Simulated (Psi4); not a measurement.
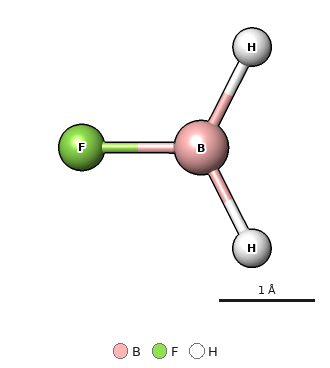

*The input geometry (ball-and-stick view, seen at a tilt).*

## BH2F: single-point calculation

System: BH2F.
Method: PBE0/cc-pVTZ, RKS (Psi4 1.11).

The geometry comes from this level: PBE0-D4/def2-TZVP.

Input file (calc.inp):
```
memory 1600 mb

molecule geom {
  0 1
  B     -0.027300    -0.004000    -0.030800
  F      1.061200    -0.296700     0.649900
  H     -1.012500    -0.649100     0.186200
  H      0.034200     0.889600    -0.825600
  symmetry c1
}

set {
  basis                cc-pVTZ
  puream               true
  scf_type             pk
  dft_radial_points    99
  dft_spherical_points 590
}

E = energy("pbe0")
```

Launched with:
```bash
psi4 -i calc.inp -o calc.out -n 1
```

Output:
```
Psi4 1.11 release

   => Loading Basis Set <=

    Name: CC-PVTZ
    Role: ORBITAL
    Keyword: BASIS

         ---------------------------------------------------------
                                   SCF
                              RKS Reference
                        1 Threads,   1525 MiB Core
         ---------------------------------------------------------

  ==> Geometry <==

    Molecular point group: c1
    Full point group: C1

    Geometry (in Angstrom), charge = 0, multiplicity = 1:

       Center              X                  Y                   Z               Mass
    ------------   -----------------  -----------------  -----------------  -----------------
         B           -0.616700893711     0.165828580121    -0.385652607162    11.009305360000
         F            0.471799106289    -0.126871419879     0.295047392838    18.998403162730
         H           -1.601900893711    -0.479271419879    -0.168652607162     1.007825032230
         H           -0.555200893711     1.059428580121    -1.180452607162     1.007825032230

  Running in c1 symmetry.

  Rotational constants: A =      7.45578  B =      1.07051  C =      0.93610 [cm^-1]
  Rotational constants: A = 223518.73916  B =  32093.00117  C =  28063.60596 [MHz]
  Nuclear repulsion =   27.175758468175218

  Charge       = 0
  Multiplicity = 1
  Electrons    = 16
  Nalpha       = 8
  Nbeta        = 8

  ==> Algorithm <==

  SCF Algorithm Type is PK.
  DIIS enabled.
  MOM disabled.
  Fractional occupation disabled.
  Guess Type is SAD.
  Energy threshold   = 1.00e-06
  Density threshold  = 1.00e-06
  Integral threshold = 1.00e-12

  ==> Primary Basis <==

  Basis Set: CC-PVTZ
    Blend: CC-PVTZ
    Number of shells: 32
    Number of basis functions: 88
    Number of Cartesian functions: 100
    Spherical Harmonics?: true
    Max angular momentum: 3

  ==> DFT Potential <==

   => LibXC <=

    Version 7.1.2

   => Composite Functional: PBE0 <=

    PBE0 Hyb-GGA Exchange-Correlation Functional

    Deriv               =              1
    GGA                 =           TRUE
    Meta                =          FALSE

    Exchange Hybrid     =           TRUE
    MP2 Hybrid          =          FALSE

   => Exchange Functionals <=

    0.7500   Perdew, Burke & Ernzerhof

   => Exact (HF) Exchange <=

    0.2500               HF

   => Correlation Functionals <=

    1.0000   Perdew, Burke & Ernzerhof

   => LibXC Density Thresholds  <==

    XC_HYB_GGA_XC_PBEH:  1.00E-15

   => Molecular Quadrature <=

    Radial Scheme          =       TREUTLER
    Pruning Scheme         =           NONE
    Nuclear Scheme         =       TREUTLER

    Blocking Scheme        =         OCTREE
    BS radius alpha        =              1
    Pruning alpha          =              1
    Radial Points          =             99
    Spherical Points       =            590
    Total Points           =         225913
    Total Blocks           =           1663
    Max Points             =            256
    Max Functions          =             88
    Weights Tolerance      =       1.00E-15

  ==> Integral Setup <==

  Using in-core PK algorithm.
   Calculation information:
      Number of atoms:                   4
      Number of AO shells:              32
      Number of primitives:             68
      Number of atomic orbitals:       100
      Number of basis functions:        88

      Integral cutoff                 1.00e-12
      Number of threads:                 1

  Performing in-core PK
  Using 15338972 doubles for integral storage.
  We computed 139656 shell quartets total.
  Whereas there are 139656 unique shell quartets.

  ==> DiskJK: Disk-Based J/K Matrices <==

    J tasked:                  Yes
    K tasked:                  Yes
    wK tasked:                  No
    Memory [MiB]:              619
    Schwarz Cutoff:          1E-12

  Cached 100.0% of DFT collocation blocks in 0.512 [GiB].

  Minimum eigenvalue in the overlap matrix is 2.2083238238E-03.
  Reciprocal condition number of the overlap matrix is 4.3174945996E-04.
    Using symmetric orthogonalization.

  ==> Pre-Iterations <==

  SCF Guess: Superposition of Atomic Densities via on-the-fly atomic UHF (no occupation information).

   -------------------------
    Irrep   Nso     Nmo
   -------------------------
     A         88      88
   -------------------------
    Total      88      88
   -------------------------

  ==> Iterations <==

                        Total Energy        Delta E     RMS |[F,P]|

   @RKS iter SAD:  -125.26808865773990   -1.25268e+02   0.00000e+00
   @RKS iter   1:  -125.79249256087263   -5.24404e-01   3.79417e-03 DIIS/ADIIS
   @RKS iter   2:  -125.79292202598344   -4.29465e-04   4.36521e-03 DIIS/ADIIS
   @RKS iter   3:  -125.83271019348204   -3.97882e-02   8.17992e-04 DIIS/ADIIS
   @RKS iter   4:  -125.83462007306844   -1.90988e-03   8.94120e-05 DIIS
   @RKS iter   5:  -125.83464391016715   -2.38371e-05   1.31788e-05 DIIS
   @RKS iter   6:  -125.83464441581222   -5.05645e-07   7.06345e-07 DIIS
  Energy and wave function converged.

  ==> Post-Iterations <==

   Electrons on quadrature grid:
      Ntotal   =   15.9999999979 ; deviation = -2.127e-09

    Orbital Energies [Eh]
    ---------------------

    Doubly Occupied:

       1A    -24.792165     2A     -6.845292     3A     -1.257827
       4A     -0.588193     5A     -0.501240     6A     -0.484556
       7A     -0.465991     8A     -0.342175

    Virtual:

       9A     -0.040989    10A      0.084646    11A      0.117887
      12A      0.155728    13A      0.189428    14A      0.190263
      15A      0.204498    16A      0.340101    17A      0.366063
      18A      0.425346    19A      0.451742    20A      0.488824
      21A      0.540705    22A      0.608152    23A      0.673586
      24A      0.869462    25A      0.878354    26A      0.888744
      27A      0.916952    28A      0.953190    29A      1.050538
      30A      1.108014    31A      1.174748    32A      1.235464
      33A      1.282499    34A      1.374191    35A      1.406757
      36A      1.558569    37A      1.647765    38A      1.688406
      39A      1.749650    40A      1.833433    41A      1.864349
      42A      1.868605    43A      1.888868    44A      2.008297
      45A      2.086173    46A      2.147273    47A      2.226614
      48A      2.274074    49A      2.427999    50A      2.537573
      51A      2.669665    52A      2.919998    53A      2.961085
      54A      3.017239    55A      3.081817    56A      3.370146
      57A      3.536620    58A      3.567317    59A      3.681686
      60A      3.877440    61A      3.907265    62A      3.910289
      63A      4.045194    64A      4.225243    65A      4.274926
      66A      4.322042    67A      4.398417    68A      4.490288
      69A      4.623333    70A      4.714763    71A      4.786336
      72A      4.842020    73A      5.374841    74A      5.575586
      75A      6.878385    76A      6.879852    77A      7.000014
      78A      7.013733    79A      7.086924    80A      7.132590
      81A      7.318793    82A      8.342320    83A      8.373141
      84A      8.455054    85A      8.800956    86A      8.955365
      87A      9.291250    88A     11.476888

    Final Occupation by Irrep:
              A
    DOCC [     8 ]
    NA   [     8 ]
    NB   [     8 ]

  @RKS Final Energy:  -125.83464441581222

   => Energetics <=

    Nuclear Repulsion Energy =             27.1757584681752178
    One-Electron Energy =                -227.2863261814337648
    Two-Electron Energy =                  85.7435130201322551
    DFT Exchange-Correlation Energy =     -11.4675897226859274
    Empirical Dispersion Energy =           0.0000000000000000
    VV10 Nonlocal Energy =                  0.0000000000000000
    Total Energy =                       -125.8346444158122210

Computation Completed

Properties will be evaluated at   0.000000,   0.000000,   0.000000 [a0]

Properties computed using the SCF density matrix

 Multipole Moments:

 ------------------------------------------------------------------------------------
     Multipole            Electronic (a.u.)      Nuclear  (a.u.)        Total (a.u.)
 ------------------------------------------------------------------------------------

 L = 1.  Multiply by 2.5417464519 to convert [e a0] to [Debye]
 Dipole X            :          1.6551342           -1.8791707           -0.2240365
 Dipole Y            :         -0.4452435            0.5054210            0.0601775
 Dipole Z            :          1.0352735           -1.1752995           -0.1400261
 Magnitude           :                                                    0.2709630

 ------------------------------------------------------------------------------------

	total time  =          6 seconds =       0.10 minutes

    Psi4 run time: 0:00:06.21
```

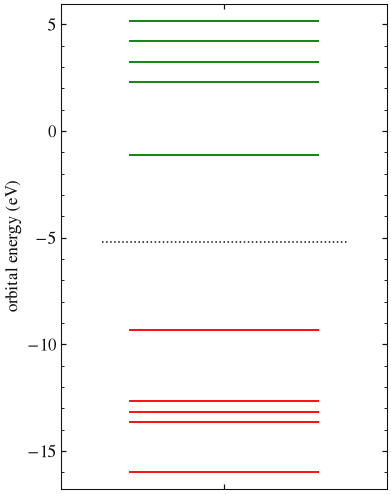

*Orbital energies near the frontier; the dotted line parts filled from empty levels, and levels within 0.02 eV of each other stand side by side.*

Highest filled −9.31 eV, lowest empty −1.12 eV, 8.19 eV apart.

Results in brief:

```json
{"quantity": "outcome", "value": "converged"}
{"quantity": "total energy", "value": "−125.834644 hartree"}
{"quantity": "basis functions", "value": "88"}
{"quantity": "HOMO", "value": "−9.31 eV"}
{"quantity": "LUMO", "value": "−1.12 eV"}
{"quantity": "dipole moment", "value": "0.69 D"}
{"quantity": "hardware", "value": "1 thread of Intel Xeon @ 2.60GHz (Ice Lake), 24 GiB of memory available, shared host"}
{"quantity": "wall time", "value": "7.8 s"}
{"quantity": "peak memory", "value": "0.87 GiB"}
```
